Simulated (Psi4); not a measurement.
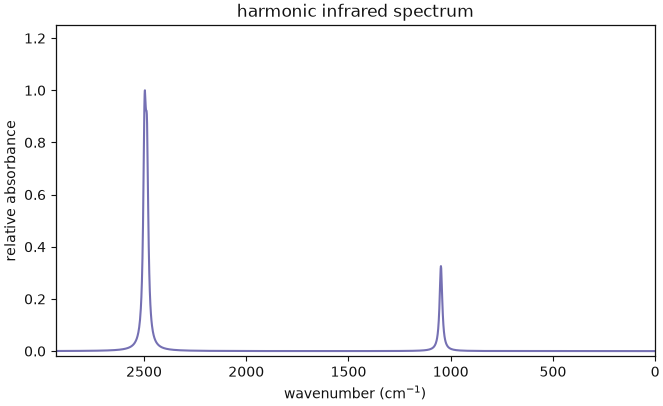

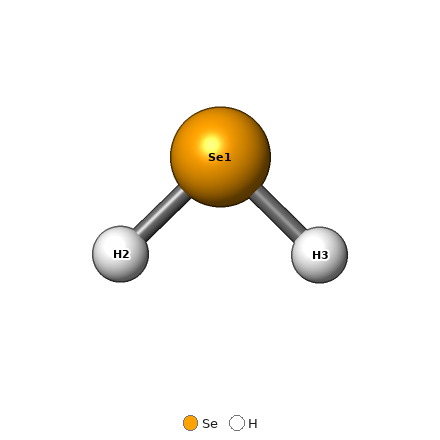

Infrared spectrum of H₂Se, SMILES [SeH2]. Unscaled harmonic wavenumbers and double-harmonic intensities, M06-2X/aug-cc-pVDZ, Psi4, at a geometry relaxed at this level, isolated molecule. Lorentzian lines of 16 cm⁻¹ full width. Close modes add up in the curve.

List the modes.

```csv
cm⁻¹,km/mol
1047.8,2.0
2485.5,3.8
2497.1,4.7
```

Note: double-zeta basis.

Cost: the Psi4 run behind this (3 atoms in its input) took 2.1 min of wall time on one thread of Intel Xeon at 2.7 GHz. The host was shared with other jobs, which can slow a run.
